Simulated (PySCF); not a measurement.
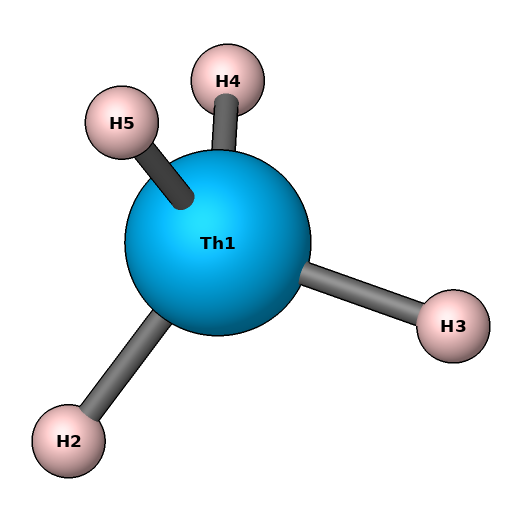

The questions are on Mulliken charges. Charge 0, singlet. The computed structure is the end point of a PBE0/RSC97/def2-TZVP with core potentials optimisation. Properties computed with RKS-based PBE0, Th Stuttgart RSC 1997 with ECP60, H def2-TZVP; scalar-relativistic core potentials; density fitting (PySCF 2.14.0).

List the Mulliken charges.

```csv
atom,value (e)
Th1,0.72
H2,−0.18
H3,−0.18
H4,−0.18
H5,−0.18
```

Mulliken values depend strongly on the basis set and can even reverse the polarity of a bond. The search tried a few shapes and spins; others may lie lower.

Timing: the PySCF run behind this (5 atoms in its input) needed 16 s on 4 threads (processor not recorded).
